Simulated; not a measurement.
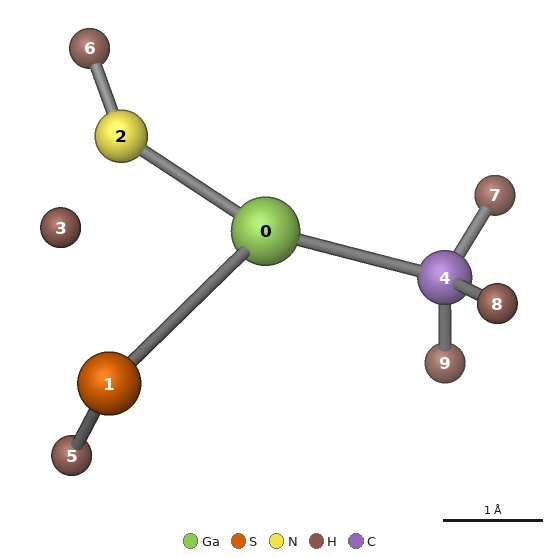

The picture shows the input geometry. Atoms are numbered from 0, in the order of the input.

The calculation was set up as follows.

```yaml
crystal:
  periodic: [false, false, false]
  atoms:
    - {symbol: Ga, position_ang: [0.143897, -0.265324, 0.113251]}
    - {symbol: S, position_ang: [-0.827024, 0.559123, -2.212508]}
    - {symbol: N, position_ang: [-0.582293, -1.753432, -0.488772]}
    - {symbol: H, position_ang: [-0.985334, -1.125154, -1.598600]}
    - {symbol: C, position_ang: [1.091980, 0.898473, 1.338719]}
    - {symbol: H, position_ang: [-1.974074, 1.014758, -1.664136]}
    - {symbol: H, position_ang: [-0.684915, -2.718153, -0.195109]}
    - {symbol: H, position_ang: [1.513172, 0.323387, 2.175615]}
    - {symbol: H, position_ang: [1.902895, 1.407852, 0.799478]}
    - {symbol: H, position_ang: [0.401596, 1.658370, 1.731963]}
basis:
  gaussian: {orbitals: def2-SVP}
hamiltonian: {xc: pbe0, dispersion: d4}
saddle:
  f_tol: 0.04
  max_steps: 70
  order_check: false
  mode_guess:
    - [0.3661, -0.3109, 0.8771]
    - [-0.4541, -0.6250, -0.5360]
    - [0.3013, -0.4697, 0.8298]
    - [-0.2134, 1.4056, -1.1709]
    - [0.0000, 0.0000, 0.0000]
    - [0.0000, 0.0000, 0.0000]
    - [0.0000, 0.0000, 0.0000]
    - [0.0000, 0.0000, 0.0000]
    - [0.0000, 0.0000, 0.0000]
    - [0.0000, 0.0000, 0.0000]
```

What the program printed (its end):

```
these checks for a lower state are left out or cut short: starts, cluster_reference, orbital_swaps, neighbouring_geometries, increment
1155 factors; integrals over basis functions are off by at most 1.0e-3 eV
mean field -65810.83982487 eV, -2418.5037553746 hartree, gradient 2.2e-5 eV, S^2 0.000000; 0 other end points of the search recorded, 0 dependent functions left out
the calculation of the forces begins
reference -65810.83986214 eV, -2418.5037567443 hartree; 33, 33 occupied and 75, 75 virtual orbitals, 1155 factors
these checks for a lower state are left out or cut short: stability, starts, cluster_reference, orbital_swaps, neighbouring_geometries, increment
1155 factors; integrals over basis functions are off by at most 1.0e-3 eV
mean field -65810.83964476 eV, -2418.5037487558 hartree, gradient 1.6e-6 eV, S^2 0.000000; 0 other end points of the search recorded, 0 dependent functions left out
the calculation of the forces begins
reference -65810.83968205 eV, -2418.5037501259 hartree; 33, 33 occupied and 75, 75 virtual orbitals, 1155 factors
these checks for a lower state are left out or cut short: stability, starts, cluster_reference, orbital_swaps, neighbouring_geometries, increment
1155 factors; integrals over basis functions are off by at most 1.0e-3 eV
mean field -65810.83880166 eV, -2418.5037177724 hartree, gradient 1.4e-6 eV, S^2 0.000000; 0 other end points of the search recorded, 0 dependent functions left out
the calculation of the forces begins
reference -65810.83883897 eV, -2418.5037191433 hartree; 33, 33 occupied and 75, 75 virtual orbitals, 1155 factors
these checks for a lower state are left out or cut short: stability, starts, cluster_reference, orbital_swaps, neighbouring_geometries, increment
1155 factors; integrals over basis functions are off by at most 1.0e-3 eV
mean field -65810.84066870 eV, -2418.5037863847 hartree, gradient 1.4e-6 eV, S^2 0.000000; 0 other end points of the search recorded, 0 dependent functions left out
the calculation of the forces begins
reference -65810.84070598 eV, -2418.5037877546 hartree; 33, 33 occupied and 75, 75 virtual orbitals, 1155 factors
saddle step  70: F+E_penalty+E_count = -65810.93808531 eV  max|allowed force component| = 6.071e-2 eV/Å  curvature = +0.0187 eV/Å²  mode residual = 2.59e-1 eV/Å²  Δτ_max = 0.0513 Å  (1 rotations, 4 force calls, 76 SCF iters)  cluster: 3 rotations left out, max|force component along them| = 2.769e-7 eV/Å
Error: the saddle search did not converge after 70 steps: max|allowed force component| = 6.07e-2 eV/Å (threshold 4.0e-2). At the last step the curvature along the mode is +0.019 eV/Å² (extrapolated from the last rotation, not read by a force call), not resolved as negative, so the search is still climbing. That curvature's residual is 2.59e-1 eV/Å². Where the curvature misses the negative of `saddle.curvature_tol` by less than that, a larger `saddle.rotation.max_rotations` or a tighter `saddle.rotation.residual_tol` may find a negative one. To go on, start nearer the saddle, give a better `saddle.mode_guess`, or set a larger `saddle.max_steps` (a set value also replaces the default of 250 for a search that goes on from a second negative curvature), or search again from the last step's geometry and mode. From 57 of its steps before the last this search moved with no negative curvature along its mode to follow. A search started from a geometry of this one does not count those moves and, where it converges, warns only of its own. Where this run's directory can be resumed (`checkpoint.write`), a resume goes on for up to `saddle.max_steps` more
F+E_penalty+E_count at the last step = -65810.93808531 eV
to start another search from the last step: its geometry and its mode (saddle.mode_guess, Cartesian):
  atoms:
    - { symbol: Ga, position_ang: [0.85071564, -1.46986939, 1.89500429] }
    - { symbol: S, position_ang: [-2.41798636, 2.39864719, -4.23979627] }
    - { symbol: N, position_ang: [0.19812582, -2.97157493, 1.49414761] }
    - { symbol: H, position_ang: [-2.02741088, 1.33690568, -4.97545372] }
    - { symbol: C, position_ang: [1.24078941, 0.42068861, 1.76139454] }
    - { symbol: H, position_ang: [-2.07536615, 1.78718509, -3.08610471] }
    - { symbol: H, position_ang: [0.29819339, -3.86338319, 1.97178774] }
    - { symbol: H, position_ang: [1.92732367, 0.74803358, 2.55408918] }
    - { symbol: H, position_ang: [1.70173729, 0.62264691, 0.78349578] }
    - { symbol: H, position_ang: [0.30377816, 0.99062045, 1.84133656] }
  mode_guess:
    - [0.11709799, -0.09225070, 0.23836677]
    - [-0.32968440, 0.15508618, -0.20344209]
    - [0.13212511, -0.11513059, 0.30155914]
    - [-0.15560594, 0.36313574, -0.41145330]
    - [0.02592022, -0.07855826, 0.07304105]
    - [0.09960139, 0.12271503, -0.34774170]
    - [0.10824620, -0.13649888, 0.25959903]
    - [0.02746511, 0.05303673, 0.01787404]
    - [-0.01866802, -0.14645095, 0.03708718]
    - [-0.00649766, -0.12508429, 0.03510988]
```

The run did not converge.

Time and hardware: the calculation behind this (10 atoms in its input) lasted 5.8 min of wall time on 4 threads (processor not recorded). The program was a development build.
